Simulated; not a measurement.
GdNi: single-point calculation

- system: GdNi (Cmcm, 4 atoms in the cell)
- method: DFT LDA+U, spin-orbit coupling, plane waves, PAW, Ueff = 7 eV on Gd f

The run did not end well. It belongs to a series of runs on one base structure; here: spin-orbit coupling, moments along [1, 0, 0]. Figures and captions count atoms from 1; the log counts them from 0 in places.

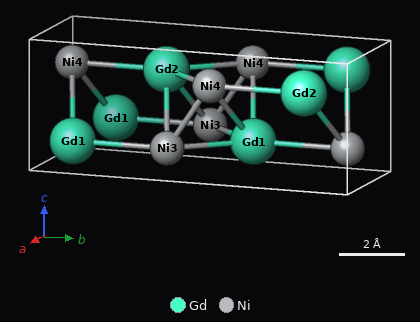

Figure 1. The input geometry (ball-and-stick view of the cell 2 times as large as that of the calculation, set on its symmetry axes, seen slightly off an axis; atoms are numbered from 1 in the order of the input). An atom can appear more than once, as a periodic image. Near neighbours in the periodic cell (some may lie outside the picture): Gd has 7 Ni at 2.86 to 3.12 Å; Ni has 7 Gd at 2.86 to 3.12 Å and 2 Ni at 2.50 Å.

**Input**
```yaml
crystal:
  lattice:
    - [1.8939511105, -5.2579062213, 0.0]
    - [1.8939511105, 5.2579062213, 0.0]
    - [0.0, 0.0, 4.1403394449]
  atoms:
    - { symbol: Gd, position: [0.8632314844, 0.1367685156, 0.25], spin: 7.82, spin_axis: [1.0, 0.0, 0.0] }
    - { symbol: Gd, position: [0.1367685156, 0.8632314844, 0.75], spin: 7.82, spin_axis: [1.0, 0.0, 0.0] }
    - { symbol: Ni, position: [0.5668392927, 0.4331607073, 0.25], spin: 0.11, spin_axis: [-1.0, 0.0, 0.0] }
    - { symbol: Ni, position: [0.4331607073, 0.5668392927, 0.75], spin: 0.11, spin_axis: [-1.0, 0.0, 0.0] }
basis:
  ecutwfc: 420
  ecutrho_ratio: 4
kpoints:
  mp_grid: { grid: [8, 8, 8] }
hamiltonian:
  xc: lda
  hubbard: { sites: [{ species: Gd, l: f, u_eff: 7.0 }] }
scf:
  occupations: { method: gaussian, width: 0.05 }
  lower_state_search: "off"
  convergence: { dr2_threshold: 1.0e-09 }
output:
  forces: true
  stress: true
  eigenvalues: true
  populations: true
  hubbard: { sites: [{ species: Gd, l: f }] }
magnetization:
  noncollinear: true
  spin_orbit: true
checkpoint:
  read: start.run
  write: ck
  compress: false
  write_wavefunctions: false
  write_every: 100000
```

Launched with:
```bash
dft run input.yaml --threads 4 --pin off --max-ram 9216MiB --backend cpu --events-out ev --progress --plain --runs-dir out
```

**Output**
```
Warning: output.stress: scf.convergence.dr2_threshold = 1e-9 eV is looser than the 4e-10 eV advised for a printed stress (1e-10 eV for each atom of the cell: 4). What an SCF threshold leaves in a stress goes as its square root, and in the free energy as the threshold itself, and one threshold admits the most on a small cell: of the crystals measured, under no hybrid functional and no lock of the moments, on runs that ended without the residual-converged pass, on stresses that held no estimate of that error, the worst erred by over 100 MPa in a component at 1e-7 eV an atom and by under 5 at 1e-10. Set scf.convergence.dr2_threshold to 4e-10 eV or tighter. The threshold is an SCF's pass mark: one that does not reach it within its budget of iterations ends unconverged, or closes short of it on a stop that the run arms, and scf.convergence.dr2_threshold's page says what that costs each kind of run
Warning: checkpoint.read: spin treatment differs: saved collinear, current noncollinear; the saved charge density seeds this run and the saved magnetisation is carried along the axis that this deck's starting moments share; the saved density holds an absolute magnetisation of 1.5e1 μB; saved orbitals are not carried; the saved PAW projector densities are carried along that axis; the saved DFT+U occupations are carried along that axis
Gd: projections on atomic orbitals take those of the free atom [Kr 4d10] 4f7 5s2 5p6 5d1 6s2, of charge +0.00 (hamiltonian.pseudopotentials.projection_atoms); the dataset's partial waves leave at most 3.2e-4 of an orbital's norm unspanned inside its sphere
Ni: projections on atomic orbitals take those of the free atom [Ne] 3s2 3p6 3d8 4s2, of charge +0.00 (hamiltonian.pseudopotentials.projection_atoms); the dataset's partial waves leave at most 2.0e-9 of an orbital's norm unspanned inside its sphere
band count auto-derived: 96, from the close of a first SCF at 88 (N_el = 72.0; filled up to band 72; 88 by the electrons, moments and atoms)
Engine: dft, aarch64-unknown-linux-gnu
Pseudopotentials: kind: paw_fr
Pseudopotential: Gd, paw_fr, valence charge 18, recommended cutoff 420 eV (normal), Gd.paw#standard-fr
Pseudopotential: Ni, paw_fr, valence charge 18, recommended cutoff 420 eV (normal), Ni.paw#standard-fr
Functional definition: SPW92
  exchange = slater_x
  correlation = pw_c
Crystal: 4 atoms, lattice volume = 82.461 Å³
Basis set: ecut = 420 eV, 1623 PW (Γ)
Bands: 88, of which v1, the nominal top of the filled ones, is band 72 counted from 1 (71 counted from 0)
Symmetry: 4 space group operations + 4 with time reversal
Magnetic group: BNS 63.463 (UNI 561), of the structure as read, at distance tolerance 4.4e-5 Å
k-points: 105 of 512 (time reversal used)
Projection manifold: j_resolved (fully-relativistic pseudo-atomic orbitals)
Non-local potential: Gd, projectors of the file, l = 0: 3, l = 1: 4, l = 2: 4, l = 3: 6
Non-local potential: Ni, projectors of the file, l = 0: 3, l = 1: 4, l = 2: 6, l = 3: 2
PAW form: soft (Blöchl's): semilocal exchange-correlation on the pseudo side does not see the compensation charge
PAW frozen core: Gd, regenerated for the run's functional, and the local potential with it (the file was generated under x = pbe(κ = 0.804, μ = 0.2195149727645171), c = pbe(β = 0.06672455060314922))
PAW frozen core: Ni, regenerated for the run's functional, and the local potential with it (the file was generated under x = pbe(κ = 0.804, μ = 0.2195149727645171), c = pbe(β = 0.06672455060314922))
PAW one-centre angular grid: Gd, 590 points (default); XC on 64 Gauss nodes
PAW one-centre angular grid: Ni, 590 points (default); XC on 64 Gauss nodes
Initial density: read from a saved state, or passed on in memory by an earlier SCF of this step, an earlier step, the calling program or the single point that the run made first
Starting moments: Σ|m| = 15.86 μB on 4 of 4 sites; this step starts from the density that it was given
Initial wavefunctions: pseudopotential atomic-orbital guess
Functional: x = slater, c = lda
iter 1 solved again at ethr=1.07e-5 eV; its pass at ethr=3.10e-3 eV (dr2=7.71e-3 eV) is discarded
SCF iter   1: F=—  HF=-29821.489506 eV  |F-HF|=—  |Δ(HF+E_count)|=         —  Δρ=5.46e-3  dr2=3.27e-3  dr2_m=1.01e-3  ethr=1.07e-5  |M|=1.46e1 ∫|m|=1.51e1 μB  |m|>n=0.0e0 m-floor=0.0e0 τ_xc=0.0e0  β_m=0.30  ⟨swp⟩=3.6  Hψ=73018  notcnv=0  defer=1
preconditioner: auto → Kerker (q_TF=auto, 2.667 Å⁻¹)  [metal: Δε(μ)=0.023 eV  Ē_g=10.321 eV  σ=0.050 eV  W_gap=0.24  n_scr=26 (ndim 8)  ℏωp=29.5 eV  f_vac=0.000  D(μ)=2.43/eV (n_scr^D=12)]
spin=Noncollinear: Kerker preconditioning applied to the charge; magnetization (m_x, m_y, m_z) channels mix plain (no charge-response kernel on spin).
SCF iter   2: F=—  HF=-29821.520678 eV  |F-HF|=—  |Δ(HF+E_count)|=   3.12e-2  Δρ=4.87e-3  dr2=5.06e-3  dr2_m=1.03e-3  ethr=4.54e-6  |M|=1.46e1 ∫|m|=1.50e1 μB  |m|>n=0.0e0 m-floor=0.0e0 τ_xc=2.6e-20  β_m=0.65  ⟨swp⟩=3.9  Hψ=22660  notcnv=0  defer=15
SCF iter   3: F=—  HF=-29821.615029 eV  |F-HF|=—  |Δ(HF+E_count)|=   9.44e-2  Δρ=2.03e-2  dr2=2.66e-1  dr2_m=7.73e-4  ethr=4.54e-6  |M|=1.46e1 ∫|m|=1.51e1 μB  |m|>n=0.0e0 m-floor=0.0e0 τ_xc=8.7e-20  β_m=0.21  ⟨swp⟩=3.5  Hψ=23891  notcnv=0  defer=51  recentre
SCF iter   4: F=—  HF=-29821.580786 eV  |F-HF|=—  |Δ(HF+E_count)|=   3.42e-2  Δρ=1.71e-3  dr2=4.96e-4  dr2_m=4.88e-4  ethr=4.54e-6  |M|=1.46e1 ∫|m|=1.50e1 μB  |m|>n=0.0e0 m-floor=0.0e0 τ_xc=7.0e-20  β_m=0.43  ⟨swp⟩=3.1  Hψ=21044  notcnv=0  defer=445
SCF iter   5: F=—  HF=-29821.629737 eV  |F-HF|=—  |Δ(HF+E_count)|=   4.90e-2  Δρ=2.33e-3  dr2=2.16e-3  dr2_m=4.19e-4  ethr=6.90e-7  |M|=1.45e1 ∫|m|=1.50e1 μB  |m|>n=0.0e0 m-floor=0.0e0 τ_xc=1.4e-19  β_m=0.56  ⟨swp⟩=4.0  Hψ=20664  notcnv=0  defer=588
SCF iter   6: F=—  HF=-29821.630376 eV  |F-HF|=—  |Δ(HF+E_count)|=   6.40e-4  Δρ=1.15e-3  dr2=8.68e-4  dr2_m=5.50e-5  ethr=6.90e-7  |M|=1.45e1 ∫|m|=1.50e1 μB  |m|>n=0.0e0 m-floor=0.0e0 τ_xc=1.6e-19  β_m=0.70  ⟨swp⟩=2.8  Hψ=16053  notcnv=0  defer=588
SCF iter   7: F=—  HF=-29821.630497 eV  |F-HF|=—  |Δ(HF+E_count)|=   1.21e-4  Δρ=1.21e-3  dr2=1.00e-3  dr2_m=2.21e-5  ethr=6.90e-7  |M|=1.45e1 ∫|m|=1.50e1 μB  |m|>n=0.0e0 m-floor=0.0e0 τ_xc=1.7e-19  β_m=0.85  ⟨swp⟩=2.0  Hψ=10709  notcnv=0  defer=588
SCF iter   8: F=—  HF=-29821.630480 eV  |F-HF|=—  |Δ(HF+E_count)|=   1.68e-5  Δρ=2.42e-4  dr2=3.82e-5  dr2_m=2.74e-6  ethr=6.90e-7  |M|=1.45e1 ∫|m|=1.50e1 μB  |m|>n=0.0e0 m-floor=0.0e0 τ_xc=1.9e-19  β_m=0.93  ⟨swp⟩=2.1  Hψ=12895  notcnv=0  defer=588
SCF iter   9: F=—  HF=-29821.630499 eV  |F-HF|=—  |Δ(HF+E_count)|=   1.87e-5  Δρ=1.73e-4  dr2=1.78e-5  dr2_m=5.24e-7  ethr=5.31e-8  |M|=1.45e1 ∫|m|=1.50e1 μB  |m|>n=0.0e0 m-floor=0.0e0 τ_xc=2.1e-19  β_m=0.87  ⟨swp⟩=2.0  Hψ=11293  notcnv=0  defer=588
SCF iter  10: F=—  HF=-29821.630501 eV  |F-HF|=—  |Δ(HF+E_count)|=   2.58e-6  Δρ=4.48e-5  dr2=1.32e-6  dr2_m=1.22e-7  ethr=2.48e-8  |M|=1.45e1 ∫|m|=1.50e1 μB  |m|>n=0.0e0 m-floor=0.0e0 τ_xc=2.2e-19  β_m=0.94  ⟨swp⟩=2.1  Hψ=12434  notcnv=0  defer=588
SCF iter  11: F=—  HF=-29821.630536 eV  |F-HF|=—  |Δ(HF+E_count)|=   3.41e-5  Δρ=1.16e-5  dr2=2.35e-9  dr2_m=2.58e-8  ethr=1.84e-9  |M|=1.45e1 ∫|m|=1.50e1 μB  |m|>n=0.0e0 m-floor=0.0e0 τ_xc=2.2e-19  β_m=0.97  ⟨swp⟩=2.1  Hψ=14996  notcnv=0  defer=766
SCF iter  12: F=—  HF=-29821.630536 eV  |F-HF|=—  |Δ(HF+E_count)|=   2.72e-8  Δρ=1.70e-5  dr2=1.93e-7  dr2_m=9.93e-10  ethr=1.39e-12  |M|=1.45e1 ∫|m|=1.50e1 μB  |m|>n=0.0e0 m-floor=0.0e0 τ_xc=2.2e-19  β_m=0.97  ⟨swp⟩=15.4  Hψ=64376  notcnv=0
SCF iter  13: F=-29821.630536 eV  HF=-29821.630536 eV  |F-HF|=9.46e-11  |Δ(HF+E_count)|=   1.68e-8  Δρ=7.90e-7  dr2=3.07e-10  dr2_m=2.37e-11  ethr=1.39e-12  |M|=1.45e1 ∫|m|=1.50e1 μB  |m|>n=0.0e0 m-floor=0.0e0 τ_xc=2.2e-19  ⟨swp⟩=5.1  Hψ=53852  notcnv=0
SCF 1, on 88 bands, converged in 13 iterations: F = -29821.630536 eV; the run's SCF on all bands comes behind
  greatest PAW one-centre occupation: 1.001 electrons in one spin orbital (limit 2), on the Ni atom at site 3 (counted from 0), in its partial waves of l = 1
The result of the SCF on 88 bands, without a stress, told ahead of the SCF on all bands, whose result is the run's:
SCF converged after 13 iterations
Magnetization: |M| = 14.5214 μB,  M = (+14.5214, -0.0000, -0.0000) μB
Absolute magnetization: 14.9721 μB (∫|m|, with the PAW one-centre terms)
  site 0: m = (+7.0529, -0.0000, -0.0000) μB, |m| = 7.0529 μB  (R = 1.18 Å)
  site 1: m = (+7.0529, +0.0000, +0.0000) μB, |m| = 7.0529 μB  (R = 1.18 Å)
  site 2: m = (-0.1005, +0.0000, +0.0000) μB, |m| = 0.1005 μB  (R = 1.03 Å)
  site 3: m = (-0.1005, -0.0000, -0.0000) μB, |m| = 0.1005 μB  (R = 1.03 Å)
Free energy (F): -29821.630536 eV
Harris-Foulkes:  -29821.630536 eV  (|F-HF|=9.46e-11)
Internal energy: -29821.627500 eV  (E = F + TS)
E sigma→0 (E₀):  -29821.629018 eV
Entropy (-TS):   -0.003035 eV (-0.759 meV/atom)
Fermi energy:    14.361903 eV
--- Per-component energies (eV) ---
  E_band       = -730.556030
  E_kinetic    = 1382.524892
  E_local      = -12716.807420  (includes V_loc(G=0)·N_el)
  E_nonlocal   = 1863.971396
  E_hartree    = 5394.739440
  E_xc         = -632.955963
  E_vxc        = -725.539355  (∫ρ·V_xc dr)
  E_hubbard    = 0.155178  (on-site DFT+U / exact-exchange correction)
  E_vhub       = -48.798337  (the Hubbard potential's part of the band-sum identity)
  E_paw        = -15638.674994  (= ΣΔE_a)
  E_vpaw       = -1275.384914  (= ΣTr[D̂ρ^β])
  E_aug_tail   = 0.000878  (compensation charges beyond the density's cutoff)
  E_ewald      = -9478.013695
  E_core_change = 3.432786  (= ΣΔE_core)
  E_smearing   = -0.003035  (= −TS)
  E_closure    = -0.000000  (closes the sum)
  Σ components = -29821.630536   (vs F -29821.630536, Δ=0.00e0)
--- Hubbard shell moments (per corrected site; Tr N, ν in electrons; μ in μ_B) ---
  shell 0: Tr N=7.0155  μ_S=(+6.9276, +0.0000, -0.0000)  μ_L=(+0.0263, -0.0000, -0.0000)  μ=(+6.9539, -0.0000, -0.0000)  ν=0.2231 along (+1.000, +0.000, -0.000)
  shell 1: Tr N=7.0155  μ_S=(+6.9276, -0.0000, +0.0000)  μ_L=(+0.0263, +0.0000, -0.0000)  μ=(+6.9539, +0.0000, -0.0000)  ν=0.2231 along (+1.000, +0.000, +0.000)
--- Forces (eV/Å), atoms counted from 1 ---
  atom   1  Gd     0.00000000     0.00755293     0.00000000
  atom   2  Gd     0.00000000    -0.00755293     0.00000000
  atom   3  Ni     0.00000000    -0.00897010    -0.00000000
  atom   4  Ni     0.00000000     0.00897010     0.00000000
  max |Σ_I F_I| component: 1.73e-18 eV/Å
--- Band table (eV; the first three rows and the last of 105) ---
  k-point 0: bands = ["-87.8263", "-87.8154", "-87.6892", "-87.6781", "-50.1227", "-50.0932", "-50.0732", "-50.0466", "-47.9693", "-47.9156", "-47.8972", "-47.8844", "-47.8550", "-47.8469", "-47.8331", "-47.7803", "-30.6901", "-30.6310", "-27.7256", "-27.6500", "-10.7879", "-10.5380", "-9.9693", "-9.8141", "-7.0691", "-6.6155", "-5.9248", "-5.5911", "-5.1440", "-4.9783", "-4.9614", "-4.4168", "5.7600", "5.7710", "5.8720", "5.8822", "5.9560", "5.9643", "6.1104", "6.1163", "6.1746", "6.1840", "6.3118", "6.3241", "6.4313", "6.4375", "7.9487", "8.3384", "10.9852", "11.2856", "11.3638", "11.5219", "11.5951", "11.6312", "11.8291", "11.8308", "11.9581", "11.9983", "12.4358", "12.5049", "12.9145", "12.9489", "12.9734", "12.9918", "13.0377", "13.0717", "13.1344", "13.1427", "13.2125", "13.3098", "15.1164", "15.2103", "15.2948", "15.5595", "15.6427", "15.8551", "16.0464", "16.2674", "16.5227", "16.6900", "16.6912", "17.2223", "17.4662", "17.7616", "17.7804", "17.8802", "17.8947", "17.9294"]
  k-point 1: bands = ["-87.8259", "-87.8158", "-87.6888", "-87.6786", "-50.1216", "-50.0943", "-50.0722", "-50.0477", "-47.9675", "-47.9181", "-47.8971", "-47.8856", "-47.8542", "-47.8469", "-47.8303", "-47.7819", "-30.6873", "-30.6327", "-27.7220", "-27.6521", "-10.7823", "-10.5519", "-9.9652", "-9.8217", "-7.0617", "-6.6434", "-5.9160", "-5.6105", "-5.1394", "-4.9863", "-4.9566", "-4.4522", "5.7610", "5.7705", "5.8726", "5.8825", "5.9542", "5.9632", "6.1116", "6.1172", "6.1746", "6.1840", "6.3139", "6.3252", "6.4309", "6.4375", "8.1412", "8.5377", "11.0421", "11.3218", "11.3293", "11.4509", "11.6762", "11.7049", "11.9971", "12.0299", "12.0360", "12.0504", "12.3943", "12.4432", "12.7774", "12.7784", "12.9186", "12.9762", "13.0609", "13.1141", "13.1709", "13.2358", "13.2898", "13.3549", "14.9346", "15.1077", "15.3043", "15.3230", "15.6377", "15.7970", "15.8253", "16.0030", "16.3682", "16.4485", "16.6204", "17.1183", "17.4071", "17.5660", "17.7888", "17.8948", "17.8970", "17.9992"]
  k-point 2: bands = ["-87.8247", "-87.8170", "-87.6876", "-87.6798", "-50.1185", "-50.0976", "-50.0694", "-50.0506", "-47.9624", "-47.9250", "-47.8968", "-47.8883", "-47.8523", "-47.8469", "-47.8232", "-47.7867", "-30.6796", "-30.6379", "-27.7121", "-27.6585", "-10.7650", "-10.5893", "-9.9528", "-9.8429", "-7.0364", "-6.7175", "-5.8909", "-5.6624", "-5.1253", "-5.0080", "-4.9342", "-4.5457", "5.7633", "5.7692", "5.8743", "5.8827", "5.9507", "5.9594", "6.1147", "6.1193", "6.1752", "6.1834", "6.3191", "6.3276", "6.4306", "6.4371", "8.6901", "9.1019", "11.0994", "11.3113", "11.3551", "11.5496", "11.8736", "11.8917", "12.1038", "12.1264", "12.2979", "12.3068", "12.3508", "12.3800", "12.4211", "12.4376", "12.8829", "12.9275", "13.1828", "13.2955", "13.3069", "13.3258", "13.3713", "13.5706", "14.3047", "14.5456", "15.0234", "15.1943", "15.2754", "15.5919", "15.7332", "15.8149", "15.8772", "16.1693", "16.3719", "16.8013", "17.4854", "17.5209", "17.7915", "17.8748", "17.9127", "17.9770"]
  k-point 104: bands = ["-87.8208", "-87.8208", "-87.6837", "-87.6837", "-50.1081", "-50.1081", "-50.0601", "-50.0601", "-47.9449", "-47.9449", "-47.8940", "-47.8940", "-47.8484", "-47.8484", "-47.8035", "-47.8035", "-30.6567", "-30.6567", "-27.6826", "-27.6826", "-10.7018", "-10.7018", "-9.9084", "-9.9084", "-6.9064", "-6.9064", "-5.8569", "-5.8569", "-5.0612", "-5.0612", "-4.7143", "-4.7143", "5.7649", "5.7649", "5.8829", "5.8829", "5.9568", "5.9568", "6.1208", "6.1208", "6.1748", "6.1748", "6.3243", "6.3243", "6.4344", "6.4344", "10.8504", "10.8504", "11.2544", "11.2544", "11.7429", "11.7429", "11.8967", "11.8967", "12.1370", "12.1370", "12.1529", "12.1529", "12.2359", "12.2359", "12.2518", "12.2518", "12.6713", "12.6713", "12.8145", "12.8145", "13.0002", "13.0002", "13.0434", "13.0434", "14.0597", "14.0597", "14.2281", "14.2281", "16.1241", "16.1241", "16.2003", "16.2003", "16.6841", "16.6841", "16.7262", "16.7262", "17.7779", "17.7779", "17.8244", "17.8244", "17.8512", "17.8512"]
Bands: 96, of which v1, the nominal top of the filled ones, is band 72 counted from 1 (71 counted from 0)
Projection manifold: j_resolved (fully-relativistic pseudo-atomic orbitals)
Initial density: handed on by an earlier stage of this run
iter 1 solved again at ethr=4.79e-6 eV; its pass at ethr=3.10e-3 eV (dr2=3.45e-3 eV) is discarded
SCF iter   1: F=—  HF=-29821.630503 eV  |F-HF|=—  |Δ(HF+E_count)|=         —  Δρ=2.78e-6  dr2=4.80e-9  dr2_m=2.08e-10  ethr=4.79e-6  |M|=1.45e1 ∫|m|=1.50e1 μB  |m|>n=0.0e0 m-floor=0.0e0 τ_xc=2.2e-19  β_m=0.30  ⟨swp⟩=3.0  Hψ=73209  notcnv=0
eigensolver tolerance schedule: the retry pair's looser diagonalisation over-reported the residual by 719116.27 of it (diagonalisation noise at an unbounded share of the residual, at the tolerance the schedule requests for it); recorded, not acted on — ethr = c·dr2/N_el stays at c = 1.0e-1
preconditioner: auto → Kerker (q_TF=auto, 2.667 Å⁻¹)  [metal: Δε(μ)=0.022 eV  Ē_g=10.893 eV  σ=0.050 eV  W_gap=0.24  n_scr=26 (ndim 8)  ℏωp=29.5 eV  f_vac=0.000  D(μ)=2.43/eV (n_scr^D=12)]
spin=Noncollinear: Kerker preconditioning applied to the charge; magnetization (m_x, m_y, m_z) channels mix plain (no charge-response kernel on spin).
SCF iter   2: F=—  HF=-29821.630536 eV  |F-HF|=—  |Δ(HF+E_count)|=   3.30e-5  Δρ=2.61e-6  dr2=3.94e-9  dr2_m=1.07e-10  ethr=6.66e-12  |M|=1.45e1 ∫|m|=1.50e1 μB  |m|>n=0.0e0 m-floor=0.0e0 τ_xc=2.3e-19  β_m=0.24  ⟨swp⟩=5.8  Hψ=39947  notcnv=0
```

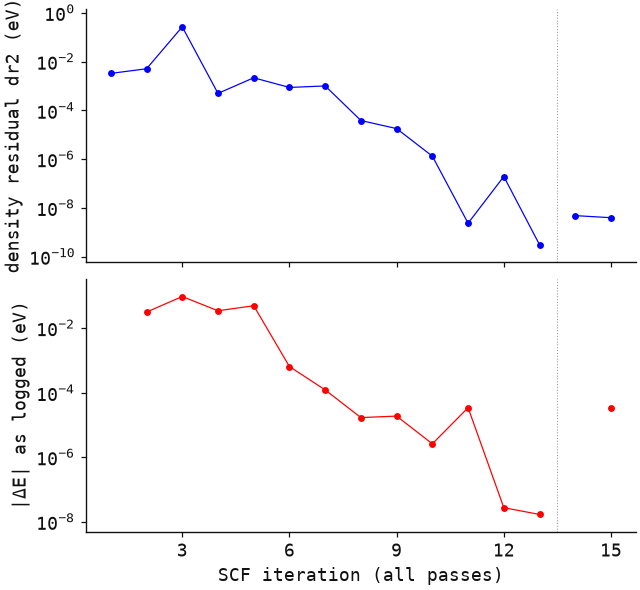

Figure 2. Convergence of the self-consistent field: density residual dr2 and size of the energy change against the SCF iteration. The dotted line parts a first SCF on fewer bands from the closing SCF on all bands, which starts from the first one's density. The passes take 13 and 2 iterations.

```
Error: SIGTERM received: cancelled by the caller after 2 completed SCF iterations
```

**Outcome**

| quantity | value |
| --- | --- |
| outcome | stopped at the time limit |
| space group (tolerance 0.01 Å) | Cmcm (63) |
| hardware | 4 threads of Arm Neoverse V2, 24 GiB of memory available, shared host |
| wall time | 2.7 min (CPU time 11 min) |
| peak memory | 2.4 GiB |

The run was cut off by its time limit, so the output is incomplete. The program warns: the SCF threshold is looser than advised for the printed stress.
